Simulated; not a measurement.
**Phonon calculation of CuSn2**

The run: phonon calculation of CuSn2 (I4/mmm, 3 atoms in the cell). Method and program: DFT PBEsol, scalar-relativistic, plane waves, PAW.

It belongs to a series of runs on one base structure; here: phonon dispersion, density of states and thermodynamics.

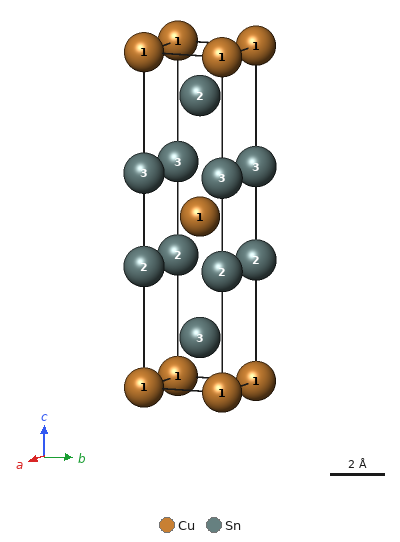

Figure 1. The structure (spheres-only view of the cell 2 times as large as that of the calculation, set on its symmetry axes, seen slightly off an axis; atoms are numbered from 1 in the order of the input). An atom can appear more than once, as a periodic image.

## The input
```yaml
crystal:
  lattice:
    - [-1.5779120065, 1.5779120065, 6.2880362974]
    - [1.5779120065, -1.5779120065, 6.2880362974]
    - [1.5779120065, 1.5779120065, -6.2880362974]
  atoms:
    - { symbol: Cu, position: [0.0, 0.0, 0.0] }
    - { symbol: Sn, position: [0.3607615849, 0.3607615849, 0.0] }
    - { symbol: Sn, position: [0.6392384151, 0.6392384151, 0.0] }
basis:
  ecutwfc: 420
kpoints:
  mp_grid: { grid: [20, 20, 20] }
hamiltonian:
  xc: pbesol
scf:
  occupations: { method: fermi_dirac, width: 0.15 }
output:
  eigenvalues: true
phonons:
  method: dfpt
  eigenvectors: true
  qmesh: [4, 4, 4]
  temperatures: { t_max: 1000, t_step: 100 }
  qpath:
    path:
      - [[0.0, 0.0, 0.0], [0.0, 0.0, 0.5], [0.25, 0.25, 0.25], [0.0, 0.5, 0.0], [0.0, 0.0, 0.0], [0.5, 0.5, -0.5], [0.26574256, 0.73425744, -0.26574256]]
      - [[-0.26574256, 0.26574256, 0.26574256], [0.0, 0.0, 0.0]]
      - [[0.0, 0.0, 0.5], [-0.03148513, 0.03148513, 0.5]]
      - [[0.5, 0.5, -0.03148513], [0.5, 0.5, -0.5]]
    npoints: 8
```

Launch command:
```bash
dft run input.yaml --threads 2 --pin off --max-ram 6144MiB --backend cpu --events-out ev --progress --plain --runs-dir out
```

## Log
```
band count auto-derived: 30 (N_el = 47.0; filled up to band 24; 29 by the electrons, moments and atoms)
Engine: dft, x86_64-unknown-linux-gnu
Pseudopotentials: kind: paw
Pseudopotential: Cu, paw, valence charge 19, recommended cutoff 420 eV (normal), Cu.paw
Pseudopotential: Sn, paw, valence charge 14, recommended cutoff 420 eV (normal), Sn.paw
Functional definition: PBEsol
  exchange = pbesol_x
  correlation = pbesol_c
Error: memory limit exceeded: the `cold-start seed` phase of `dfpt pair set` needs 10.42 GiB against the run's memory maximum of 6.00 GiB; largest carriers: wavefunctions 8.75 GiB, plane-wave basis 1.29 GiB, unmodelled-tail allowance 0.30 GiB, source scf tables 0.06 GiB, fft grid 0.00 GiB; this run sums exchange and correlation above basis.xc_grid: 1 (its plan line states the level, which a resume's fixed deck keeps): xc box scratch, where this phase holds it, is freed by typing basis.xc_grid: 1 where that is served, the dense box, on which forces and the stress change with where the atoms sit on the grid; above 1 it holds sets of fields, each of the dense FFT grid's size, one where xc_sum_sets_ram_shed is told, and more where that grid is small for the threads, which a lower --threads can ease, or where more sets divide its points along the first axis more evenly among the threads; basis.xc_grid: 2 can take less where it holds more than four sets; beside a kernel that the sum folds it holds no such fields, which stand under nonlocal-correlation fold; on files that bring a core charge a lower level frees more under converged xc re-evaluation or converged xc re-evaluation excess, where this phase holds it, and far more under ion tables or, behind the SCF, source scf tables, which hold that charge on the exchange–correlation grid, the cube of the level in points for each point of the dense grid (where the key is left out runs that use forces, runs that use the stress, dielectric runs by a finite field, finite-displacement phonons, runs of phonons.displacement_patterns under a GGA or a meta-GGA, phonons by method: dfpt, dielectric runs by the response, runs on support functions, runs on PAW files under a meta-GGA or a hybrid on one, runs at kind: all_electron or under a hybrid on a GGA, runs under a text's formulas of a gradient, and runs on PAW files that evaluate rPW86 or Becke's exchange or LYP's correlation can take a finer level, which can go by the root key accuracy; a number is taken as typed; a frozen pass over a finer state takes that state's level too); a lower level also moves a phonon response's frequencies, a U that a linear-response series measures and a field's Born charges, by the response (dielectric, § Limitations, in the input reference) or by a finite field; with basis.ecutrho_ratio left out a phonons.method: dfpt run under a GGA can take a denser grid at level 1, and more memory; under checkpoint.post_process_only, output.atomic_orbital_hamiltonian's pass stands at its saved state's level: that level is lowered only in the run that saves the state, and a lower --threads takes less chiefly on a dense grid that is small for the threads; a later phase of this entry needs more than this one; these 30 bands are the automatic count; the count by the electrons, moments and atoms is 29; an scf.n_extra_bands on which a cell solves 29 bands in all can need less memory (or more, where it leaves more of the atoms' orbitals to be made) and can leave out the levels over it with their charge, which can shift the free energy and, with no warning, what is differenced from one; at the wavevector (0, 0.25, 0.25) of phonons.qmesh, the only one beyond the zone centre that is priced ahead; wavefunction blocks cannot be spilled: a `phonons` calculation is not among those that spill (`scf`, `evaluate`, and `md` and `relax` at a fixed cell)
with nothing else changed it takes a maximum of at least 10.42 GiB, with nothing to spare, and 11.46 GiB leaves up to a tenth: --max-ram 11.46GiB where that set the maximum, else more of the term that did, and with no share typed, where 11.46 GiB is over 0.88 of the host's memory or its container's limit, a share of 0.88 or more that holds the maximum too (--max-ram-frac F), where one does; The budget is ten elevenths of this run's memory maximum, which was set by `override`, `--max-ram`. Only more of that lifts it, as far as the next of its terms, where there is one: `probe`, the memory found free on the host or within its container's limit (plus what this process already holds); `hard-limit-fraction`, `--max-ram-frac`'s share of the host's memory or its container's limit, at most the whole. Or run on fewer --threads (every phase holds memory for each worker), or reduce the deck (k-points, bands, cutoff, basis.xc_grid; a resume cannot: its deck is fixed); --dry-run prints the memory plan (there is none under scf.eigensolver.kind: dense, nor of a phonons: deck that is refused for the q-mesh of its integrals; under relax.cell it leaves out what runs after the relaxation; the manual's page Python interface lists what else it leaves out, under The engine at run.memory_plan())
```

## Outcome

- outcome: refused by the program
- space group (tolerance 0.01 Å): I4/mmm (139)
- hardware: 2 threads of Oxide Virtual Turin-like (Zen 5), 32 GiB of memory available, shared host

## What went wrong

The program refused the input: “memory limit exceeded: the `cold-start seed` phase of `dfpt pair set` needs 10.42 GiB against the run's memory maximum of 6.00 GiB; largest carriers: wavefunctions 8.75 GiB, plane-wave basis 1.29 GiB, unmodelled-tail allowance 0.30 GiB, source scf tables 0.06 GiB, fft grid 0.00 GiB …” Results for this metal are sensitive to the k-point mesh.

Cost: the PBEsol phonon run behind this lasted 1.9 min of wall time on 2 threads of virtual AMD Turin (Zen 5). The machine was shared with other jobs. The program was a development build.
